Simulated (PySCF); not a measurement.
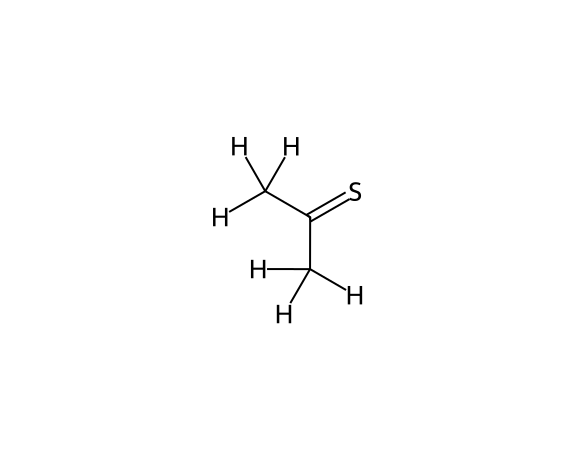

The drawing above gives the connectivity. The computed structure is the end point of a PBE0-D3(BJ)/def2-SVP optimisation. No frequency run is at hand to confirm it as a minimum.

Describe the 3D structure.

Formula C3H6S. As SMILES it reads `CC(C)=S`. It has no ring. Coordination: 2 C tetrahedral; 1 C trigonal planar.

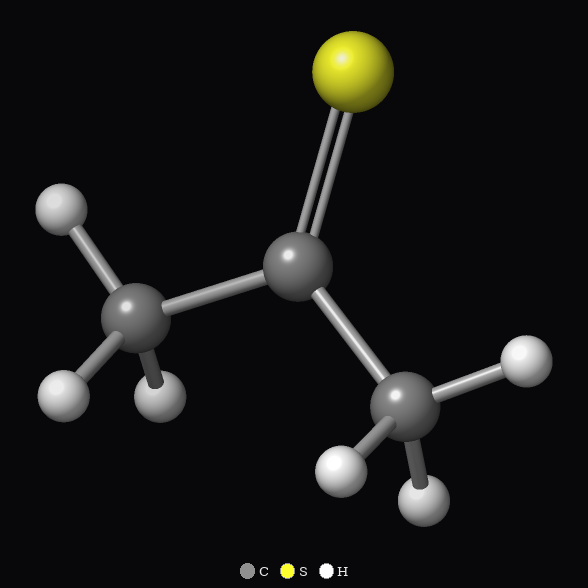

Cost: the PBE0-D3(BJ)/def2-SVP geometry optimisation behind this (10 atoms in its input) took 16 s on one thread of Arm Neoverse V2, with a peak memory of 0.38 GiB. The host was shared with other jobs, which can slow a run.
